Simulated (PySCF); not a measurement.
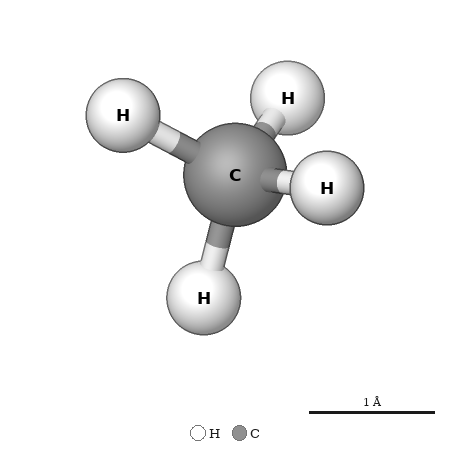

Source: calculation with PySCF.

Ball-and-stick drawing of a structure.

Q: Count the atoms of each element.

A: CH₄, 5 atoms: 1 carbon and 4 hydrogen.

Q: How many bonds of each kind are drawn?

A: 4 C–H. Sticks follow a distance rule.

Q: How many atoms are distinct by symmetry?

A: 2: 4 H, 1 C.

Q: Which point group does it belong to?

A: Td.

Cost: the PBE0-D4/def2-TZVP relaxation behind this (5 atoms in its input) took 6.9 s (wall time) on 4 threads of Intel Xeon at 2.5 GHz. The host was shared with other jobs, which can slow a run.
